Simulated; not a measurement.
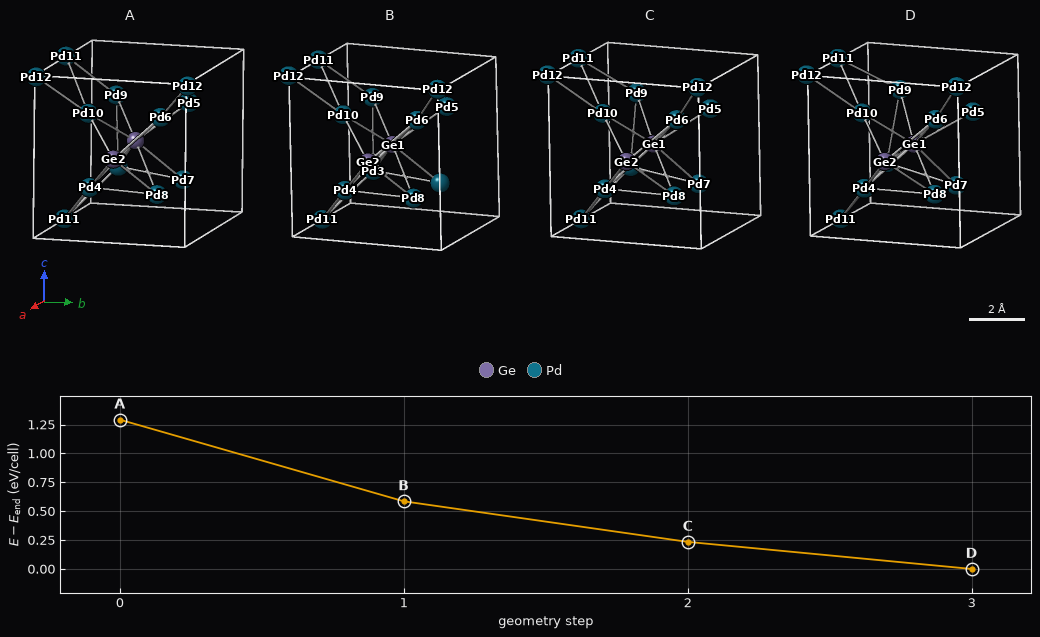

Frames of a relaxation of solid GePd$_{5}$ (a generated structure, set up in P1) (coarse preliminary run), marked on the history of the run. Style: ball-and-stick. Shown: the cell of the calculation, slightly off an axis.

These are results of an electronic-structure code, DFT PBE, scalar-relativistic, plane waves, PAW, not measurements.

Input
```yaml
crystal:
  lattice:
    - [0.0906340119, -0.0803029348, 5.7854945169]
    - [6.0751068267, 0.1247244312, 0.0944658603]
    - [0.1247244312, 6.1421031209, -0.0836980033]
  atoms:
    - { symbol: Ge, position: [0.499714818, 0.4810505762, 0.5185158651] }
    - { symbol: Ge, position: [0.9820058372, 0.5173159127, 0.5106427632] }
    - { symbol: Pd, position: [0.2384178331, 0.2698792563, 0.2920848736] }
    - { symbol: Pd, position: [0.7200349891, 0.2638657299, 0.2666114911] }
    - { symbol: Pd, position: [0.2646267175, 0.7435069309, 0.7157211766] }
    - { symbol: Pd, position: [0.7415549562, 0.7351877404, 0.7279092022] }
    - { symbol: Pd, position: [0.2847315987, 0.7164478373, 0.2449027536] }
    - { symbol: Pd, position: [0.7717175141, 0.7288337889, 0.2598093862] }
    - { symbol: Pd, position: [0.2568725933, 0.2593946111, 0.7340709956] }
    - { symbol: Pd, position: [0.7778319074, 0.2720100167, 0.7342372871] }
    - { symbol: Pd, position: [0.4732490766, 0.0067537278, 0.0059226457] }
    - { symbol: Pd, position: [-0.0107578412, 0.0057538718, -0.01042844] }
basis:
  ecutwfc: 420
kpoints:
  mp_grid: { grid: [4, 4, 4] }
hamiltonian:
  xc: pbe
scf:
  occupations: { method: gaussian, width: 0.2 }
  lower_state_search: "off"
output:
  forces: true
  stress: true
  eigenvalues: true
relax:
  adjacent_minimum: "off"
  f_tol: 0.025
  max_steps: 60
  cell: { stress_tol: 0.25 }
```

Command:
```bash
dft run input.yaml --threads 1 --pin off --max-ram 2560MiB --backend cpu --events-out ev --progress --plain --runs-dir out
```

What happens along the run?

The run was cut off at its time limit before the relaxation converged, so the last structure is only a point on the way. The largest move relative to the cell is that of Pd9, 0.41 Å roughly along [0 1 1]. By element the largest moves are Pd 0.41 Å, Ge 0.15 Å. The drawn cell changes as follows: a 5.787 → 5.849 Å (+1.1 %), b 6.077 → 5.981 Å (−1.6 %), c 6.144 → 6.070 Å (−1.2 %), α 87.7° → 90.2°, β 91.6° → 89.7°, γ 88.2° → 89.8°; the volume changes by −1.5 %. Some distances before and after: Pd10–Pd12 2.479 → 2.718 Å, Pd10–Pd11 2.934 → 2.703 Å, Ge2–Pd8 2.269 → 2.484 Å, Pd9–Pd11 2.505 → 2.719 Å. Bond angles that change, for instance: Pd3–Pd9–Pd11 131.3° → 111.2°, Ge1–Pd5–Pd12 172.5° → 156.2°, Pd3–Pd7–Pd12 125.2° → 140.8°. The space group stays P1 (No. 1). The energy falls by 1.292 eV per cell of the calculation in 3 geometry steps. The largest force component goes from 2 to 0.35 eV/Å. Pressure: 3.41 GPa at the start and −1.20 GPa at the end. From step 0 to 1: Pd atoms move most (0.16 Å), volume −3.0 %, energy −0.707 eV per cell of the calculation. From step 1 to 2: Pd9 moves most (0.19 Å), volume +1.8 %, energy −0.351 eV per cell of the calculation. From step 2 to 3: Pd atoms move most (0.19 Å), volume −0.3 %, energy −0.234 eV per cell of the calculation.

| step | E − E(0), meV/atom | largest force component, eV/Å | pressure, GPa | volume, Å³/atom |
| --- | --- | --- | --- | --- |
| 0 | 0.00 | 2.0389 | 3.41 | 17.975 |
| 1 | -58.90 | 0.8648 | 3.69 | 17.442 |
| 2 | -88.17 | 0.3746 | 0.09 | 17.757 |
| 3 | -107.69 | 0.3545 | -1.20 | 17.696 |

Time and hardware: the PBE cell relaxation behind this (12 atoms in its input) was stopped at its time limit after 9 min of wall time on one thread of Arm Neoverse V2, with a peak memory of 0.9 GiB. The host was shared, and the program was a development build.
